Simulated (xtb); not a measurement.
## Geometry relaxation, with input and output: C2H6ClCuS (part 1 of 4)

The run: geometry relaxation of C2H6ClCuS (Cu(SMe2)Cl), SMILES C[S](C)->[Cu][Cl]. Method and program: GFN1-xTB (xtb 6.7.1).

The geometry comes from this level: GFN2-xTB.

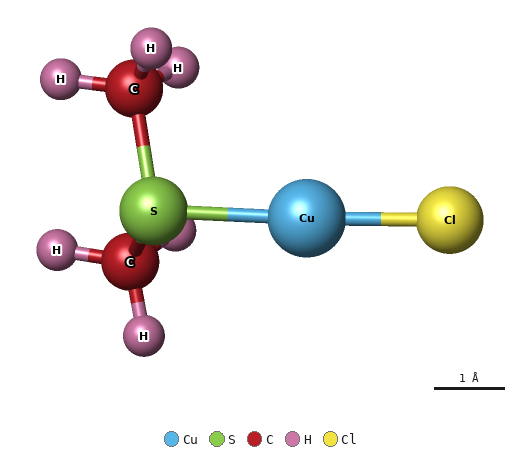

*The structure as given in the input (ball-and-stick view, seen at a tilt). Sticks mark near contacts.*

Bond lengths as drawn: Cl–Cu 2.05 Å, Cu–S 2.20 Å, C–H 1.08 to 1.09 Å and C–S 1.82 to 1.83 Å.

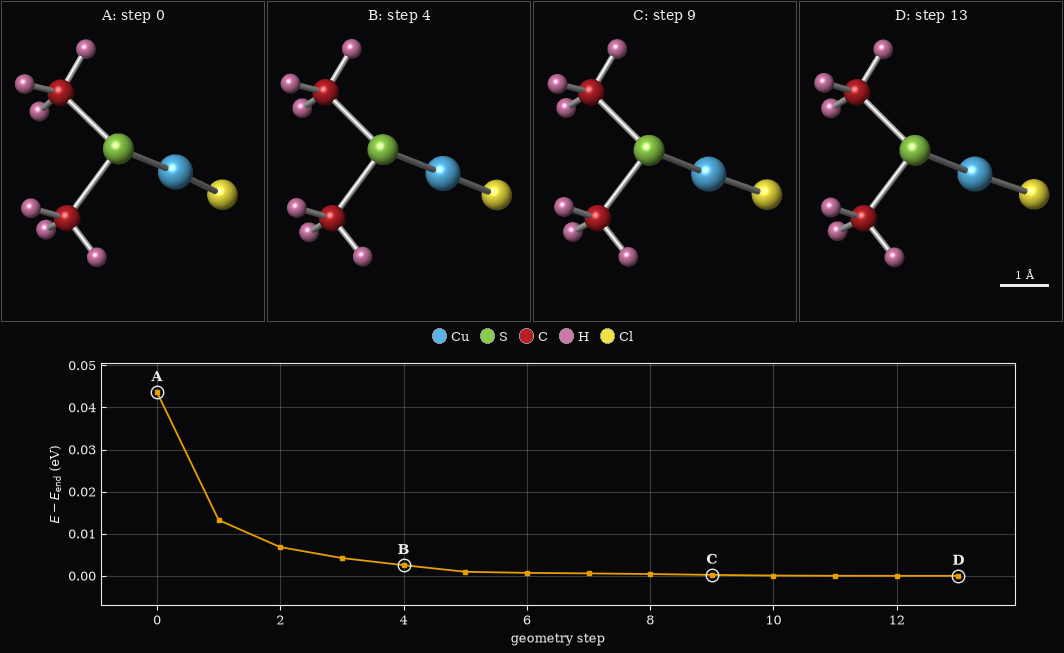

*Frames of the relaxation (ball-and-stick view, seen at a tilt) above the curves, on which the letters mark them (steps are counted from 0).*

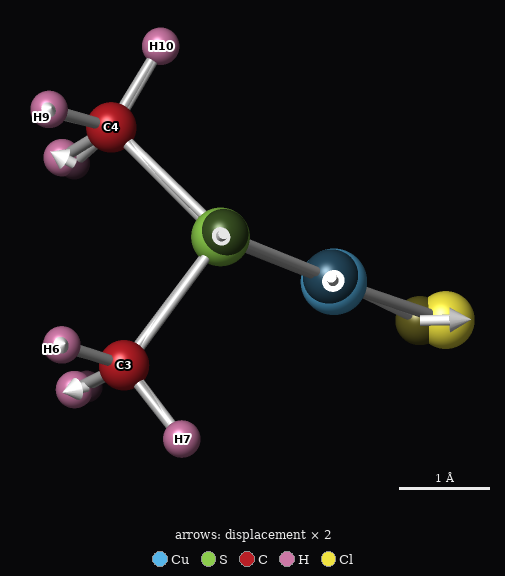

*Start (faint) and end (solid) with the displacements as white arrows, magnified 2 times (ball-and-stick view, seen at a tilt). The two geometries are laid on each other by the best rigid fit.*

The atom that moves furthest after the best rigid fit is Cl11 (0.29 Å). Largest moves by element: Cl 0.29 Å, Cu 0.16 Å, H 0.16 Å, S 0.12 Å, C 0.04 Å. Among the contacts that change: Cu1–S2 2.202 → 2.277 Å, S2–C3 1.825 → 1.812 Å, S2–C4 1.824 → 1.812 Å, Cu1–Cl11 2.052 → 2.061 Å. Among the angles that change: Cu1–S2–C3 102.3° → 106.1°. Over 13 geometry steps the energy falls by 0.044 eV. (Atoms are counted from 1 in the order of the input.)

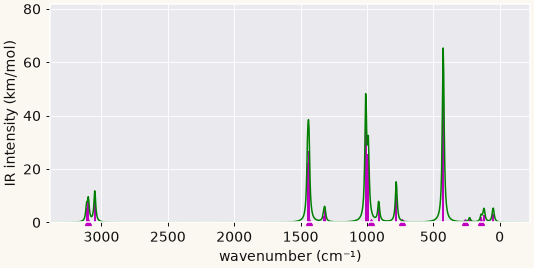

*Harmonic infrared spectrum, unscaled: sticks (degenerate modes added up, dark ones marked on the axis) with a Lorentzian envelope of 16 cm⁻¹ full width, scaled to the tallest stick.*

27 modes from 47 to 3112 cm⁻¹, none imaginary. The strongest line is at 425 cm⁻¹ (65 km/mol).

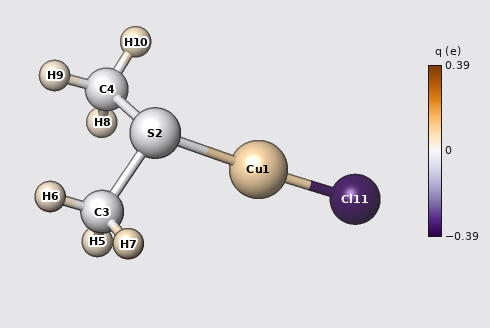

*Mulliken charges, as the colour of each atom (ball-and-stick view, seen at a tilt; atoms are numbered from 1 in the order of the input).*

By element: Cu +0.09, S −0.01, C −0.01, H +0.04 to +0.06 and Cl −0.37 e.

The input that produced these results follows, with the program's output.

### The input (input.xyz)
```
11

Cu     0.969080    -0.307380    -1.898460
S      0.885560    -0.275010     0.301760
C     -0.610550    -1.261500     0.648380
C      0.213680     1.387270     0.637160
H     -1.433790    -0.924680     0.026970
H     -0.853580    -1.160220     1.702350
H     -0.369970    -2.294730     0.421570
H     -0.664620     1.567780     0.025320
H     -0.029620     1.455070     1.693990
H      0.991870     2.102250     0.390410
Cl     0.901940    -0.288860    -3.949470
```

Command:
```bash
xtb input.xyz --ohess vtight --gfn 1 -P 1 > xtb.out 2> xtb.err
```

### Log
```
* xtb version 6.7.1
   ID    Z sym.   atoms
    1   29 Cu     1
    2   16 S      2
    3    6 C      3, 4
    4    1 H      5-10
    5   17 Cl     11

           -------------------------------------------------
          |                Calculation Setup                |
           -------------------------------------------------

          program call               : xtb input.xyz --ohess vtight --gfn 1 -P 1
          coordinate file            : input.xyz
          omp threads                :                     1

           -------------------------------------------------
          |                 G F N 1 - x T B                 |
           -------------------------------------------------

      * Hamiltonian:
        H0-scaling (s, p, d)           1.850000    2.250000    2.000000
        zeta-weighting                 0.000000
      * Dispersion:
        s8                             2.400000
        a1                             0.630000
        a2                             5.000000
        s9                             0.000000
      * Repulsion:
        kExp                           1.500000
        rExp                           1.000000
      * Coulomb:
        alpha                          2.000000
        third order                    atomic
        anisotropic                    false
      * Halogen bond correction:
        rad-scale                      1.300000
        damping                        0.440000

          ...................................................
          :                      SETUP                      :
          :.................................................:
          :  # basis functions                  50          :
          :  # atomic orbitals                  47          :
          :  # shells                           25          :
          :  # electrons                        38          :
          :  # halogen bonds                     1          :
          :  max. iterations                   250          :
          :  Hamiltonian                  GFN1-xTB          :
          :  restarted?                      false          :
          :  GBSA solvation                  false          :
          :  PC potential                    false          :
          :  electronic temp.          300.0000000     K    :
          :  accuracy                    1.0000000          :
          :  -> integral cutoff          0.2500000E+02      :
          :  -> integral neglect         0.1000000E-07      :
          :  -> SCF convergence          0.1000000E-05 Eh   :
          :  -> wf. convergence          0.2000000E-04 e    :
          :  Broyden damping             0.4000000          :
          :  net charge                          0          :
          :  unpaired electrons                  0          :
          ...................................................

 iter      E             dE          RMSdq      gap      omega  full diag
   1    -20.0424092 -0.200424E+02  0.837E+00    5.28       0.0  T
   2    -20.0860375 -0.436284E-01  0.504E+00    4.25       1.0  T
   3    -20.0802784  0.575912E-02  0.140E+00    3.92       1.0  T
   4    -20.0904033 -0.101249E-01  0.249E-01    3.76       1.0  T
   5    -20.0907030 -0.299639E-03  0.151E-02    3.90       2.0  T
   6    -20.0907033 -0.373361E-06  0.494E-03    3.91       6.1  T
   7    -20.0907034 -0.725104E-07  0.445E-04    3.91      67.7  T
   8    -20.0907034 -0.362547E-09  0.931E-05    3.91     323.9  T
   9    -20.0907034 -0.625384E-10  0.529E-05    3.91     570.3  T

   *** convergence criteria satisfied after 9 iterations ***

         #    Occupation            Energy/Eh            Energy/eV
      -------------------------------------------------------------
         1        2.0000           -0.9384204             -25.5357
       ...           ...                  ...                  ...
        13        2.0000           -0.4524413             -12.3116
        14        2.0000           -0.4523666             -12.3095
        15        2.0000           -0.4185296             -11.3888
        16        2.0000           -0.4185233             -11.3886
        17        2.0000           -0.4117752             -11.2050
        18        2.0000           -0.4107398             -11.1768
        19        2.0000           -0.4045468             -11.0083 (HOMO)
        20                         -0.2608718              -7.0987 (LUMO)
        21                         -0.2303475              -6.2681
        22                         -0.1564351              -4.2568
        23                         -0.1520305              -4.1370
        24                         -0.1406660              -3.8277
       ...                                ...                  ...
        47                          0.7747402              21.0818
      -------------------------------------------------------------
                  HL-Gap            0.1436751 Eh            3.9096 eV
             Fermi-level           -0.3327093 Eh           -9.0535 eV

 SCC (total)                   0 d,  0 h,  0 min,  0.019 sec
 SCC setup                      ...        0 min,  0.000 sec (  0.717%)
 Dispersion                     ...        0 min,  0.000 sec (  0.317%)
 classical contributions        ...        0 min,  0.000 sec (  0.177%)
 integral evaluation            ...        0 min,  0.005 sec ( 26.993%)
 iterations                     ...        0 min,  0.006 sec ( 31.195%)
 molecular gradient             ...        0 min,  0.007 sec ( 39.422%)
 printout                       ...        0 min,  0.000 sec (  1.083%)

         :::::::::::::::::::::::::::::::::::::::::::::::::::::
         ::                     SUMMARY                     ::
         :::::::::::::::::::::::::::::::::::::::::::::::::::::
         :: total energy             -19.968326890721 Eh    ::
         :: gradient norm              0.018752665437 Eh/a0 ::
         :: HOMO-LUMO gap              3.909597830544 eV    ::
         ::.................................................::
         :: SCC energy               -20.090703401412 Eh    ::
         :: -> electrostatic           0.015106832198 Eh    ::
         :: repulsion energy           0.126937080816 Eh    ::
         :: dispersion energy         -0.004560570125 Eh    ::
         :: halogen bond corr.         0.000000000000 Eh    ::
         :: add. restraining           0.000000000000 Eh    ::
         :: total charge              -0.000000000000 e     ::
         :::::::::::::::::::::::::::::::::::::::::::::::::::::

      -----------------------------------------------------------
     |                   =====================                   |
     |                        A N C O P T                        |
     |                   =====================                   |
     |               Approximate Normal Coordinate               |
     |                Rational Function Optimizer                |
      -----------------------------------------------------------
      -----------------------------------------------------------
     |                   =====================                   |
     |                        A N C O P T                        |
     |                   =====================                   |
     |               Approximate Normal Coordinate               |
     |                Rational Function Optimizer                |
      -----------------------------------------------------------

          ...................................................
          :                      SETUP                      :
          :.................................................:
          :   optimization level         verytight          :
          :   max. optcycles                   220          :
          :   ANC micro-cycles                  20          :
          :   degrees of freedom                27          :
          :.................................................:
          :   RF solver                   davidson          :
          :   write xtbopt.log                true          :
          :   linear?                        false          :
          :   energy convergence         0.1000000E-06 Eh   :
          :   grad. convergence          0.2000000E-03 Eh/α :
          :   maxmium RF displ.          1.0000000          :
          :   Hlow (freq-cutoff)         0.1000000E-01      :
          :   Hmax (freq-cutoff)         5.0000000          :
          :   S6 in model hess.         20.0000000          :
          ...................................................

generating ANC from exact Hessian ...
Using Lindh-Hessian (1995)
 Shifting diagonal of input Hessian by    9.9578478483678314E-003
 Lowest  eigenvalues of input Hessian
    0.000000    0.000000    0.000000    0.000000    0.000000    0.010000
    0.000000    0.011458    0.013744    0.013934    0.014420    0.015939
    0.018194    0.052626    0.055882    0.056304    0.056622    0.129791
 Highest eigenvalues
    0.976528    1.045039    1.115321    1.125392    1.126625    1.134475

........................................................................
.............................. CYCLE    1 ..............................
........................................................................

 iter      E             dE          RMSdq      gap      omega  full diag
   1    -20.0907034 -0.200907E+02  0.161E-06    3.91       0.0  T
   2    -20.0907034 -0.106581E-13  0.510E-07    3.91   59134.6  T
   3    -20.0907034  0.355271E-14  0.267E-07    3.91  100000.0  T
     SCC iter.                  ...        0 min,  0.002 sec
     gradient                   ...        0 min,  0.007 sec
 * total energy  :   -19.9683269 Eh     change       -0.7485568E-11 Eh
   gradient norm :     0.0187524 Eh/α   predicted     0.0000000E+00 (-100.00%)
   displ. norm   :     0.1740276 α      lambda       -0.1796279E-02
   maximum displ.:     0.0998832 α      in ANC's #2, #8, #7, ...

........................................................................
.............................. CYCLE    2 ..............................
........................................................................

 iter      E             dE          RMSdq      gap      omega  full diag
   1    -20.0900503 -0.200901E+02  0.489E-02    3.96       0.0  T
   2    -20.0900504 -0.914111E-07  0.293E-02    3.96       1.0  T
   3    -20.0900503  0.622412E-08  0.180E-03    3.96      16.8  T
   4    -20.0900504 -0.248777E-07  0.474E-04    3.96      63.6  T
   5    -20.0900504 -0.597741E-09  0.462E-05    3.96     653.3  T
   6    -20.0900504 -0.145057E-10  0.931E-06    3.96    3239.5  T
     SCC iter.                  ...        0 min,  0.002 sec
     gradient                   ...        0 min,  0.007 sec
 * total energy  :   -19.9694430 Eh     change       -0.1116092E-02 Eh
   gradient norm :     0.0065655 Eh/α   predicted    -0.9253422E-03 ( -17.09%)
   displ. norm   :     0.1507974 α      lambda       -0.3501517E-03
   maximum displ.:     0.1136230 α      in ANC's #2, #7, #8, ...

........................................................................
.............................. CYCLE    3 ..............................
........................................................................

 iter      E             dE          RMSdq      gap      omega  full diag
   1    -20.0895854 -0.200896E+02  0.185E-02    3.99       0.0  T
   2    -20.0895856 -0.183595E-06  0.999E-03    4.00       3.0  T
   3    -20.0895856  0.485839E-08  0.321E-03    4.00       9.4  T
   4    -20.0895856 -0.343269E-07  0.463E-04    4.00      65.2  T
   5    -20.0895856 -0.617284E-09  0.307E-05    4.00     983.3  T
   6    -20.0895856 -0.445866E-11  0.717E-06    4.00    4203.0  T
     SCC iter.                  ...        0 min,  0.002 sec
     gradient                   ...        0 min,  0.007 sec
 * total energy  :   -19.9696789 Eh     change       -0.2359457E-03 Eh
   gradient norm :     0.0020110 Eh/α   predicted    -0.1790576E-03 ( -24.11%)
   displ. norm   :     0.1303703 α      lambda       -0.1266631E-03
   maximum displ.:     0.1111162 α      in ANC's #2, #7, #5, ...

........................................................................
.............................. CYCLE    4 ..............................
........................................................................

 iter      E             dE          RMSdq      gap      omega  full diag
   1    -20.0893670 -0.200894E+02  0.557E-03    4.01       0.0  T
   2    -20.0893670 -0.151867E-07  0.323E-03    4.01       9.3  T
   3    -20.0893670 -0.227676E-08  0.468E-04    4.01      64.5  T
   4    -20.0893670 -0.522174E-09  0.197E-04    4.01     152.7  T
   5    -20.0893670 -0.157637E-09  0.232E-05    4.01    1299.2  T
     SCC iter.                  ...        0 min,  0.002 sec
     gradient                   ...        0 min,  0.005 sec
 * total energy  :   -19.9697742 Eh     change       -0.9531935E-04 Eh
   gradient norm :     0.0021261 Eh/α   predicted    -0.6440758E-04 ( -32.43%)
   displ. norm   :     0.1005062 α      lambda       -0.7543070E-04
   maximum displ.:     0.0850897 α      in ANC's #2, #7, #5, ...
```

Time and hardware: the xtb run behind this (11 atoms in its input) needed 0.94 s on one thread of Intel Xeon Platinum 8488C (Sapphire Rapids). The host was shared, so the time is rough.
